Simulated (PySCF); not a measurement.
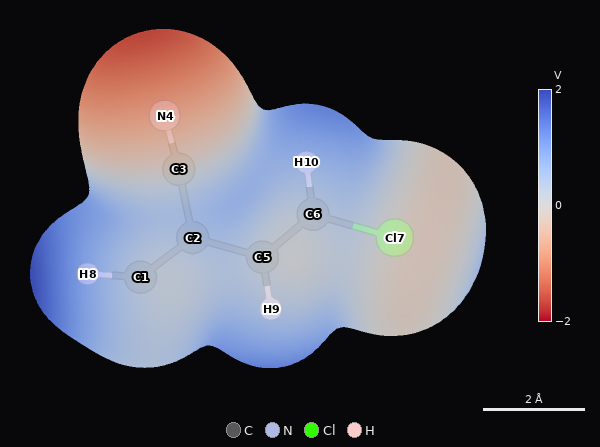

C$_{5}$H$_{3}$ClN (SMILES [H]/[C]=C(C#N)/C=C/Cl) (doublet). The electrostatic potential painted on the density surface at 0.002 e/bohr³, seen at a tilt; the colour scale runs from red (negative) to blue (positive).

Geometry: GFN2-xTB.

Level of theory: UKS B3LYP, pcH-1 on C Cl H N, non-relativistic, mean-field spin-orbit, GIAO in PySCF 2.14.0, density-fitted response routines.

```xyz
10

C    -1.6055   -0.8223    1.0456
C    -0.7156   -0.2333    0.2822
C    -1.2307    0.5426   -0.8053
N    -1.7032    1.1464   -1.6558
C     0.7304   -0.3030    0.4488
C     1.5798    0.3210   -0.3630
Cl    3.2757    0.2338   -0.1599
H    -2.6648   -0.9062    1.1079
H     1.0790   -0.8981    1.2792
H     1.2638    0.9237   -1.2024
```

> Describe the electrostatic potential map.

The most negative region (about −1.6 V) lies over N4, the most positive (about +1.9 V) over H8. Cl7 shows a σ-hole: about +0.7 V at the tip opposite its bond, against about −0.1 V on its flanks. N4 is a likely acceptor of a hydrogen bond.

Time and hardware: the PySCF run behind this (10 atoms in its input) needed 36 s of wall time on one thread of Arm Neoverse V2, with a peak memory of 0.75 GiB. The host was shared with other jobs.
